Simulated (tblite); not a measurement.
C₈H₇N: molecular dynamics (part 1 of 2)

- system: C₈H₇N, SMILES C#CCc1ccccn1
- method: GFN2-xTB Langevin dynamics, gas phase (tblite 0.8.0)

It belongs to a series of runs on one base structure; here: H on C replaced by 2-pyridyl.

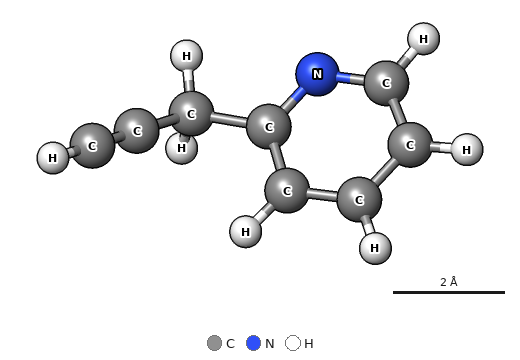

Fig. 1: The input geometry (ball-and-stick view, seen at a tilt). Bond lengths as drawn: C–C 1.20 to 1.51 Å, C–H 1.05 to 1.10 Å and C–N 1.32 Å.

Input file:
```
{"job": {"kind": "md", "xc": "GFN2-xTB", "basis": "xTB", "temperature": 400, "steps": 2000, "every": 50}, "charge": 0, "multiplicity": 1}
C      2.876402     1.487816     1.071679
C      2.316466     0.466305     0.799143
C      1.616607    -0.754457     0.455454
C      0.183173    -0.490085     0.070609
C     -0.155676     0.544377    -0.797205
C     -1.488248     0.728374    -1.119850
C     -2.434373    -0.124582    -0.571005
C     -1.993173    -1.123485     0.281386
N     -0.722194    -1.302130     0.596243
H      3.377207     2.373987     1.324209
H      2.131786    -1.234413    -0.384246
H      1.627113    -1.442424     1.303781
H      0.613164     1.187807    -1.197644
H     -1.785721     1.523962    -1.788172
H     -3.483854    -0.015009    -0.796008
H     -2.686279    -1.817098     0.740215
```

The first line tells a small driver script what to run in tblite; the rest is the geometry in Å.

Launch command:
```bash
OMP_NUM_THREADS=1 python <driver script> task.json out
```

Output:
```
t/fs     T/K      E/eV
    0.0   325.3   -640.36724
   25.0   222.9   -640.09397
   50.0   195.1   -639.82536
   75.0   235.2   -639.81315
  100.0   246.3   -639.59842
  125.0   321.4   -639.55839
  150.0   365.6   -639.62406
  175.0   367.3   -639.53327
  200.0   403.8   -639.47687
  225.0   468.8   -639.67112
  250.0   400.8   -639.64601
  275.0   290.4   -639.70832
  300.0   400.0   -639.63831
  325.0   301.6   -639.66424
  350.0   357.0   -639.79891
  375.0   341.0   -639.84644
  400.0   342.2   -639.74762
  425.0   382.9   -639.82068
  450.0   399.9   -639.76740
  475.0   382.5   -639.82910
  500.0   269.0   -639.53840
  525.0   317.7   -639.91333
  550.0   332.6   -639.83357
  575.0   325.9   -639.61922
  600.0   382.3   -639.56955
  625.0   441.4   -639.50865
  650.0   364.1   -639.41216
  675.0   332.3   -639.41505
  700.0   451.7   -639.80538
  725.0   419.7   -639.62429
  750.0   385.4   -639.63830
  775.0   343.0   -639.64038
  800.0   445.0   -639.70586
  825.0   474.4   -639.53307
  850.0   463.8   -639.60675
  875.0   457.0   -639.83883
  900.0   391.9   -639.79370
  925.0   500.3   -639.79834
  950.0   516.5   -639.54561
  975.0   467.2   -639.48350
 1000.0   449.4   -639.59233
```

Trajectory as extended XYZ (Å, eV, eV/Å), 30 of the 41 frames kept, from step=0 to step=40:
```
16
Properties=species:S:1:pos:R:3:forces:R:3 step=0 time_fs=0.0 energy=-640.36724 temperature=325.3
C     2.8764    1.4878    1.0717    0.0015   0.0071   0.0068
C     2.3165    0.4663    0.7991   -0.0041  -0.0064  -0.0058
C     1.6166   -0.7545    0.4555   -0.0035   0.0007   0.0008
C     0.1832   -0.4901    0.0706   -0.0013   0.0022   0.0007
C    -0.1557    0.5444   -0.7972    0.0000   0.0040   0.0001
C    -1.4882    0.7284   -1.1198    0.0021   0.0011   0.0001
C    -2.4344   -0.1246   -0.5710   -0.0017   0.0007   0.0033
C    -1.9932   -1.1235    0.2814    0.0015   0.0008   0.0008
N    -0.7222   -1.3021    0.5962    0.0012  -0.0038  -0.0035
H     3.3772    2.3740    1.3242    0.0017   0.0010  -0.0020
H     2.1318   -1.2344   -0.3842   -0.0025  -0.0014   0.0019
H     1.6271   -1.4424    1.3038    0.0047  -0.0039   0.0013
H     0.6132    1.1878   -1.1976   -0.0013  -0.0010  -0.0016
H    -1.7857    1.5240   -1.7882   -0.0007  -0.0017  -0.0011
H    -3.4839   -0.0150   -0.7960    0.0020   0.0003  -0.0020
H    -2.6863   -1.8171    0.7402    0.0004   0.0002   0.0002
16
Properties=species:S:1:pos:R:3:forces:R:3 step=1 time_fs=25.0 energy=-640.09397 temperature=222.9
C     2.9735    1.4190    1.1166    0.4103   0.9085   0.0590
C     2.3071    0.5064    0.7354   -0.6318  -1.1098   0.4141
C     1.6070   -0.7626    0.4959   -0.3636   0.8353  -0.9440
C     0.1373   -0.5480    0.0707    1.3883   1.2914  -0.6353
C    -0.1667    0.5282   -0.8116   -0.1163  -0.6548   0.6677
C    -1.4869    0.6651   -1.1715   -0.8459   0.4920   0.0529
C    -2.4693   -0.1360   -0.5960   -0.0177  -0.8204  -0.2368
C    -2.0427   -1.1560    0.2772   -0.7745   0.6112  -0.6765
N    -0.7691   -1.3425    0.5815   -0.2720  -0.2392   0.1133
H     3.5122    2.3097    1.3209   -0.1947  -0.3550  -0.0786
H     2.2137   -1.2344   -0.2882   -0.4306  -0.1745  -0.2164
H     1.6221   -1.4265    1.3374    0.0374  -0.1160   0.6561
H     0.5476    1.2633   -1.1513    0.2507  -0.3641   0.0074
H    -1.8640    1.4455   -1.8404    0.5512  -0.1602   0.1226
H    -3.5007    0.0133   -0.9738    0.6770  -0.3795   0.7489
H    -2.7663   -1.8440    0.7236    0.3321   0.2349  -0.0543
16
Properties=species:S:1:pos:R:3:forces:R:3 step=3 time_fs=75.0 energy=-639.81315 temperature=235.2
C     2.7996    1.4666    1.1025    0.1063   1.2188   0.2331
C     2.1442    0.4684    0.9946   -0.8274  -0.6360  -0.5015
C     1.4047   -0.7874    0.6418    0.8943   0.7737   1.6227
C    -0.0244   -0.5494    0.1583    2.5420   1.6756  -0.7931
C    -0.2187    0.5497   -0.7145   -1.8661  -0.7951  -0.2776
C    -1.5470    0.7173   -1.1060   -0.2077  -0.6847   0.7059
C    -2.5545   -0.1924   -0.6425    0.4496   0.9482  -1.3751
C    -2.2177   -1.2552    0.1488    1.7061   1.2034   0.0036
N    -0.9423   -1.3314    0.5688   -1.1635  -1.7432   0.8325
H     3.2250    2.4602    1.2672   -0.3707  -1.4325  -0.1470
H     2.1027   -1.2697   -0.0268   -0.3306  -0.3069  -0.8700
H     1.4334   -1.4391    1.5410   -0.4352   0.3284  -0.2734
H     0.5699    1.1075   -1.1677    0.2978   0.2708   0.2060
H    -1.8908    1.5282   -1.7448    0.3249  -0.1874   0.0755
H    -3.5057   -0.0487   -1.1362   -0.2737  -0.1882   0.4757
H    -2.8144   -2.0298    0.5421   -0.8462  -0.4449   0.0829
16
Properties=species:S:1:pos:R:3:forces:R:3 step=4 time_fs=100.0 energy=-639.59842 temperature=246.3
C     2.5780    1.5240    1.1232   -0.7735  -1.8361  -0.3033
C     2.1425    0.4208    0.9406   -0.8110  -0.2966  -0.1064
C     1.3341   -0.7910    0.7323    0.6462   1.5614  -0.4828
C    -0.0878   -0.5290    0.3254    2.0646   2.9984  -1.5627
C    -0.3801    0.5874   -0.5475    0.8609   1.3726   0.3743
C    -1.6180    0.7380   -1.1277   -1.0012  -1.2579   0.5775
C    -2.6441   -0.2057   -0.7449    2.3827   1.4587   0.1344
C    -2.1978   -1.1204    0.1604   -1.5932  -2.1145   0.6650
N    -0.9688   -1.3815    0.6119   -2.1488  -1.1181   0.4299
H     3.2415    2.2417    1.3548    1.1184   1.7355   0.3624
H     1.7430   -1.3252   -0.1005    0.5395  -0.3949  -0.7960
H     1.5057   -1.4153    1.5706   -0.4931  -0.6213   1.0439
H     0.3256    1.4856   -0.6489   -0.6277  -1.7538   0.0125
H    -1.8549    1.5121   -1.8432    0.1612   0.1004   0.1618
H    -3.6695   -0.0691   -0.9842   -0.3416  -0.1328  -0.3252
H    -2.9064   -1.8626    0.5621    0.0166   0.2990  -0.1854
16
Properties=species:S:1:pos:R:3:forces:R:3 step=6 time_fs=150.0 energy=-639.62406 temperature=365.6
C     2.5921    1.4172    0.9782   -1.9802  -3.0027   0.0175
C     1.8993    0.4166    0.9700    2.3395   2.1438   0.3560
C     1.1650   -0.8012    1.0340   -0.6938  -0.3503   0.7261
C    -0.2181   -0.5336    0.5352   -0.4624   0.7589  -1.9992
C    -0.4695    0.5055   -0.4127    0.0797  -0.6404   1.1623
C    -1.6574    0.7573   -1.0021   -2.3629  -2.2539   0.8284
C    -2.6616   -0.2716   -0.7738    2.4989   1.9185  -0.0080
C    -2.3038   -1.2957    0.0490   -0.2804  -0.2520   0.8778
N    -1.1486   -1.4040    0.7310   -1.4620  -1.2706   0.1876
H     3.2668    2.1726    0.9855    0.8240   1.3350  -0.0488
H     1.5459   -1.5238    0.2958    0.3045  -0.0508   0.4936
H     1.1677   -1.2165    2.0952   -0.0206   0.2975  -1.3285
H     0.2383    1.2159   -0.5953    2.1881   1.6090  -0.2084
H    -1.8775    1.6880   -1.4815   -0.0074  -0.0153  -0.4564
H    -3.6169   -0.1703   -1.1668   -1.3376  -0.0153  -0.6442
H    -3.0789   -2.0212    0.2888    0.3726  -0.2115   0.0443
16
Properties=species:S:1:pos:R:3:forces:R:3 step=7 time_fs=175.0 energy=-639.53327 temperature=367.3
C     2.6874    1.3241    0.8213    1.4564   3.3886  -0.4328
C     1.9673    0.4778    1.2339   -2.0509  -2.0039  -0.2916
C     1.0977   -0.7026    1.1687   -0.8173  -0.3637   0.6167
C    -0.2426   -0.5720    0.4291    0.4005   0.5066   0.6644
C    -0.4495    0.5386   -0.3608   -0.0832   0.9474  -1.9529
C    -1.6612    0.6306   -1.0134   -0.6609  -1.0046   0.6983
C    -2.6890   -0.3236   -0.6836    0.4613   2.9219  -2.3817
C    -2.4392   -1.3464    0.1289    2.4266  -1.1727   1.2935
N    -1.1888   -1.4453    0.6988   -0.9405  -0.6366  -0.2827
H     3.1234    2.3329    0.7030   -0.2819  -1.7059   0.2189
H     1.6940   -1.5025    0.7089   -0.2810  -0.0931   0.3897
H     0.6449   -0.9773    2.1422    1.1878  -0.1750   0.0310
H     0.3441    1.2407   -0.6811   -0.3785  -0.6083   0.6209
H    -1.8051    1.3600   -1.7988   -0.2541   0.0392   0.2569
H    -3.5917   -0.1549   -1.2436   -0.4460  -0.3598   0.1513
H    -3.1205   -2.1870    0.2511    0.2616   0.3199   0.4000
16
Properties=species:S:1:pos:R:3:forces:R:3 step=8 time_fs=200.0 energy=-639.47687 temperature=403.8
C     2.5260    1.2873    0.8150   -0.2350  -0.8008   0.3569
C     1.8706    0.3537    1.1828    0.8224   0.6451   0.3933
C     0.9955   -0.7279    1.4105   -1.7915   0.1667  -2.2420
C    -0.2572   -0.5331    0.4782    1.5054   0.0328   0.3950
C    -0.4840    0.5357   -0.4098   -0.9848   0.0581   0.2973
C    -1.7548    0.5825   -1.0424    1.7460   0.9951  -0.0498
C    -2.7109   -0.3818   -0.7509   -1.2664   1.8529  -1.1485
C    -2.3126   -1.3046    0.1497   -0.3727  -3.4878   1.4609
N    -1.0870   -1.5318    0.6944   -2.4835   1.5981  -1.1332
H     3.3399    1.8690    0.5931    0.5695   0.9432  -0.2811
H     1.4532   -1.6354    1.0521    0.3405  -0.5018   0.0609
H     0.5245   -0.9092    2.3482    0.2968   0.2361   1.0034
H     0.2110    1.4027   -0.5003   -0.5478  -1.1121   0.0223
H    -1.8716    1.4458   -1.7179   -0.4066  -0.6683   0.2651
H    -3.7995   -0.2741   -1.1556    2.1073  -0.4198   0.7953
H    -3.0722   -2.0698    0.4578    0.7004   0.4625  -0.1959
16
Properties=species:S:1:pos:R:3:forces:R:3 step=10 time_fs=250.0 energy=-639.64601 temperature=400.8
C     2.6166    1.3115    0.9593   -1.8695  -2.0910   0.3407
C     1.8653    0.3821    1.1199    0.7000   0.6226  -0.1200
C     0.8977   -0.5839    1.5049   -3.2753  -0.3653   0.1895
C    -0.4881   -0.5295    0.7211    0.4509   0.6743  -1.6230
C    -0.8092    0.5217   -0.2100    4.1724  -0.0145   2.6941
C    -1.9191    0.5388   -0.9383   -0.9652   0.9565  -1.5803
C    -2.7085   -0.5802   -0.9047   -0.9431  -0.9352   0.1844
C    -2.3953   -1.5818   -0.0187    0.6068   0.0994   0.8084
N    -1.3272   -1.5420    0.7751    0.3413  -0.5856   0.7614
H     3.4731    1.8233    0.9149    1.7577   1.5654  -0.3796
H     1.2065   -1.6407    1.4888    0.2046   0.5247  -0.1172
H     0.5753   -0.3343    2.5492    0.3711  -0.2966  -0.4433
H     0.0031    1.2703   -0.2994   -0.8442  -0.0837   0.0442
H    -2.0826    1.4240   -1.5623   -0.2900  -0.5451  -0.0224
H    -3.5638   -0.7912   -1.5003   -0.5249   0.4870  -0.5400
H    -3.0308   -2.4448    0.1385    0.1075  -0.0130  -0.1970
16
Properties=species:S:1:pos:R:3:forces:R:3 step=11 time_fs=275.0 energy=-639.70832 temperature=290.4
C     2.6877    1.1622    1.0952    0.4183   1.0779  -0.8782
C     1.7497    0.4259    1.2355    0.0862   0.1154  -0.0892
C     0.7425   -0.5721    1.4673   -1.3336  -0.5274   1.1832
C    -0.5634   -0.4839    0.6878    0.0357  -0.3158   0.7032
C    -0.9218    0.6116   -0.0867    2.4414  -0.0757   2.2024
C    -1.9570    0.4766   -0.8901   -2.9078   2.1049  -3.2404
C    -2.7535   -0.6591   -0.9074   -0.8157   0.2493  -0.6763
C    -2.4063   -1.6217   -0.0101   -0.3986  -2.8656   0.4366
N    -1.3442   -1.5587    0.7652    0.9797   0.2427  -0.0272
H     3.3643    1.9374    0.7215   -0.7362  -1.1022   0.7801
H     1.0804   -1.5583    1.1694    0.5621  -0.2658   0.1709
H     0.4508   -0.6490    2.5712    0.5096   0.2074  -1.1362
H    -0.3478    1.4967    0.0892    0.2284   0.4494  -0.5197
H    -2.1834    1.3657   -1.5877    0.0204  -1.3863   0.9360
H    -3.6427   -0.7578   -1.5473    0.6678   0.0824   0.2708
H    -2.8740   -2.6862    0.0506    0.2425   2.0093  -0.1159
16
Properties=species:S:1:pos:R:3:forces:R:3 step=12 time_fs=300.0 energy=-639.63831 temperature=400.0
C     2.5850    1.0550    1.1464   -2.4100  -1.6084   0.1501
C     1.5912    0.4034    1.3084    1.6517   1.0663   0.1169
C     0.6440   -0.6137    1.5133   -0.5465  -0.0369  -0.7495
C    -0.6306   -0.4083    0.7169   -0.3707  -1.4083   0.9201
C    -0.9762    0.7017   -0.0906   -0.1775  -2.2950   0.5151
C    -2.0812    0.5143   -0.8952   -0.4465  -0.8524  -0.3523
C    -2.8396   -0.6685   -0.8117    0.2162   0.0050   0.3607
C    -2.4678   -1.6289    0.1050    0.9672  -1.5775   1.7079
N    -1.3360   -1.5544    0.8617   -1.5164   2.0180  -1.9499
H     3.3834    1.6243    1.2381    2.4330   1.9737  -0.1104
H     1.1044   -1.5090    1.0819   -0.1680  -0.3093   0.2399
H     0.5051   -0.7645    2.5854   -0.3772  -0.0350  -0.1223
H    -0.2928    1.4987   -0.1456    0.3535   0.8985  -0.0790
H    -2.3652    1.1618   -1.7026    0.0896   0.6088   0.0788
H    -3.6881   -0.8504   -1.4614    0.1352   0.1782   0.1132
H    -2.9742   -2.6148    0.3532    0.1663   1.3742  -0.8395
16
Properties=species:S:1:pos:R:3:forces:R:3 step=14 time_fs=350.0 energy=-639.79891 temperature=357.0
C     2.4395    1.2636    1.3715   -2.7861  -2.1706   0.2256
C     1.4755    0.5266    1.4539    1.6558   0.9626  -0.5333
C     0.4526   -0.4721    1.6474   -0.3012   0.5374   1.2706
C    -0.7825   -0.5179    0.8684   -2.1270  -1.0697  -0.9822
C    -1.1636    0.4362   -0.0266    1.4690   1.9505   0.2148
C    -2.2854    0.4263   -0.7772   -1.9361  -0.7067  -1.4732
C    -3.0681   -0.7124   -0.6918    0.1938  -1.1031   1.7214
C    -2.7254   -1.6556    0.3303    0.3155   0.6170  -1.2744
N    -1.6359   -1.5533    1.0620    0.6515  -0.1516   0.1721
H     3.2689    1.8451    1.4102    1.1253   1.0064  -0.1141
H     0.8369   -1.4652    1.6719    0.7061  -0.7754   0.0046
H     0.0490   -0.2715    2.6443    0.2070  -0.0881   0.5854
H    -0.5657    1.3174   -0.0827    0.6700   0.5299  -0.1282
H    -2.5503    1.2111   -1.5059    0.3160  -0.3673   0.5766
H    -3.9630   -0.9217   -1.2299   -0.2982   0.2207  -0.4589
H    -3.2838   -2.5964    0.4265    0.1386   0.6082   0.1932
16
Properties=species:S:1:pos:R:3:forces:R:3 step=15 time_fs=375.0 energy=-639.84644 temperature=341.0
C     2.2306    1.2552    1.4361    1.3471   2.7578  -0.7563
C     1.3188    0.4871    1.5177   -0.8518  -1.1553   0.9810
C     0.2996   -0.5228    1.9055    0.1796   1.6687   0.1304
C    -0.8306   -0.5380    0.9402   -1.3746  -1.4388   0.1730
C    -1.1364    0.4588    0.0480   -0.0173   1.1766  -0.1800
C    -2.2871    0.3444   -0.7125   -0.5918  -0.2270  -0.5299
C    -3.0980   -0.7711   -0.5032   -0.8664   0.5498  -1.1887
C    -2.7634   -1.7149    0.4268    0.1544  -1.1728   0.8272
N    -1.6353   -1.6149    1.0974    0.6755   0.3907   0.3835
H     2.8455    2.1986    1.2064   -1.2258  -2.4356   0.5181
H     0.6751   -1.5227    1.9530    0.5140  -0.4883   0.2377
H    -0.1764   -0.2476    2.8963    0.7862  -0.2096  -0.7451
H    -0.5320    1.3672    0.0469   -0.0605  -0.3147  -0.2729
H    -2.6145    1.0620   -1.4956    0.5357  -0.3891   0.8067
H    -3.9978   -0.8857   -1.1078    0.1413   0.0434   0.2096
H    -3.3768   -2.6289    0.7062    0.6543   1.2442  -0.5942
16
Properties=species:S:1:pos:R:3:forces:R:3 step=17 time_fs=425.0 energy=-639.82068 temperature=382.9
C     1.9652    1.1998    1.1962    0.3897   1.5733  -0.9522
C     1.1690    0.4995    1.7681    1.6399   0.7773  -1.6524
C     0.2307   -0.4929    2.1095   -1.5748  -0.0793   1.0998
C    -0.9235   -0.6450    1.1093    0.3997   0.2286   0.4345
C    -1.1688    0.3235    0.1064   -0.3991  -1.7123   1.0482
C    -2.3099    0.1965   -0.6656    0.4834  -0.5256   1.0343
C    -3.1661   -0.8726   -0.4038   -0.1102   1.1284  -0.6597
C    -2.8135   -1.7245    0.6127    0.4996  -0.0471  -0.1743
N    -1.7225   -1.6842    1.3669   -0.0319   1.2063  -0.8817
H     2.4861    2.0278    0.6449   -0.7253  -1.6347   1.3564
H     0.6534   -1.4685    2.3606    0.0078   0.1150  -0.1143
H    -0.2128   -0.0538    3.0410   -0.1682  -0.7304  -0.2661
H    -0.4714    1.1052    0.0135    0.5019   0.7532  -0.2513
H    -2.4864    0.9682   -1.3526   -0.5045   0.5918  -1.0170
H    -4.1104   -0.9575   -0.9611    0.5830  -0.1638   0.3989
H    -3.4541   -2.5254    0.7723   -0.9908  -1.4807   0.5969
16
Properties=species:S:1:pos:R:3:forces:R:3 step=18 time_fs=450.0 energy=-639.76740 temperature=399.9
C     1.9427    1.1549    1.0771    0.7910   0.5418  -0.3202
C     1.0840    0.5109    1.5601   -0.2953  -0.8168   0.8540
C     0.2228   -0.4493    2.1508   -0.3519  -0.7233   0.0793
C    -0.9507   -0.6518    1.2162    0.0039   1.6295   0.1882
C    -1.1411    0.2617    0.1682    1.8300   1.0569   1.5078
C    -2.2257    0.0997   -0.6112   -0.8565   0.2432  -1.3767
C    -3.1135   -0.9247   -0.3429   -1.5906  -0.2942  -0.2368
C    -2.8908   -1.7581    0.7623   -1.3116   0.3147  -1.5251
N    -1.8132   -1.5869    1.4642    0.3278  -1.5971   1.7444
H     2.6668    1.7409    0.6834    1.1031   1.0787  -0.7092
H     0.7387   -1.4087    2.1427    0.2231  -0.2375   0.2753
H     0.0745   -0.1627    3.2113   -0.6514  -0.2574  -0.5874
H    -0.4755    1.1647    0.1545   -0.7274  -1.0647  -0.4717
H    -2.3756    0.7771   -1.4546   -0.2115  -0.1914   0.2459
H    -4.0604   -0.9369   -0.9312    0.8456  -0.3724   0.4904
H    -3.6317   -2.5422    1.0522    0.8717   0.6900  -0.1583
16
Properties=species:S:1:pos:R:3:forces:R:3 step=19 time_fs=475.0 energy=-639.82910 temperature=382.5
C     2.0034    1.1302    0.9812    1.7583   1.6774  -1.1580
C     1.2575    0.4183    1.5634   -2.1567  -1.3241   1.1572
C     0.1965   -0.4336    2.1743    1.0095   0.2859  -0.5105
C    -1.0490   -0.5916    1.3039    1.9828   1.0234   0.0876
C    -1.1993    0.1944    0.1685    0.3245  -0.6258   0.7993
C    -2.2647   -0.0340   -0.6493    0.3047   1.0317  -1.3633
C    -3.1355   -1.0224   -0.3224   -0.3765  -1.7353  -0.1895
C    -2.8496   -1.7744    0.8290   -2.0983  -1.1447  -1.1215
N    -1.8446   -1.5670    1.6142   -0.2579  -0.5798   1.1798
H     2.7148    1.7991    0.5053   -0.7436  -0.8407   0.5578
H     0.6822   -1.4127    2.3329   -0.4439   0.1509   0.0530
H    -0.0965   -0.0317    3.1521    0.1083  -0.0138  -0.1685
H    -0.3439    0.7200   -0.1204    0.6552   1.2786  -0.3798
H    -2.3337    0.5020   -1.6055   -0.0930  -0.1980   0.4167
H    -3.7572   -1.4111   -1.1330   -0.4485   0.2461   0.7727
H    -3.4758   -2.6700    1.0623    0.4752   0.7681  -0.1329
```

The tblite run behind this (16 atoms in its input) needed 13 s of wall time on one thread of Intel Xeon 6975P-C, with a peak memory of 0.18 GiB. The host was shared with other jobs, which can slow a run.
